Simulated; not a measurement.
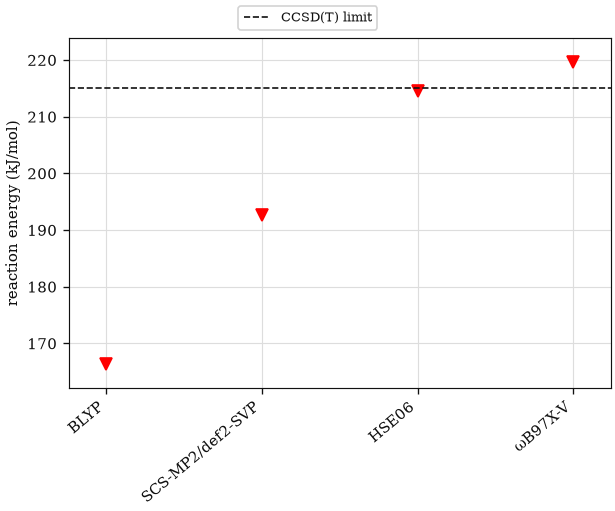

Electronic reaction energy of C₂H₆F₂Si (C[Si](C)(F)F) → SiF₂ (F[Si]F) [singlet] + C₂H₆ (CC) (SMILES in brackets) at several levels (functionals in def2-TZVPP unless a basis is named), isolated molecules at PBE0-D4 triple-zeta geometries, minima by their frequencies, no zero-point or thermal terms. The line is frozen-core CCSD(T) at the basis limit (MP2 extrapolated from triple and quadruple zeta, plus CCSD(T) less MP2 in a smaller set). No dispersion term is added to BLYP and HSE06. The distance of SCS-MP2/def2-SVP to the limit includes basis error. The limit lies 5.5 kJ/mol from CCSD(T)/def2-TZVPP, so the line itself is uncertain by a part of that.

**Which level comes closest to the line (CCSD(T) limit), and which misses most?**

Closest HSE06 (214.6 kJ/mol), against 215.1 kJ/mol; farthest BLYP (166.4 kJ/mol).

**Give the values.**

| level | kJ/mol | less CCSD(T) limit |
| --- | --- | --- |
| BLYP | 166.4 | −48.7 |
| SCS-MP2/def2-SVP | 192.7 | −22.3 |
| HSE06 | 214.6 | −0.5 |
| ωB97X-V | 219.6 | 4.5 |
| CCSD(T) limit | 215.1 | 0.0 |
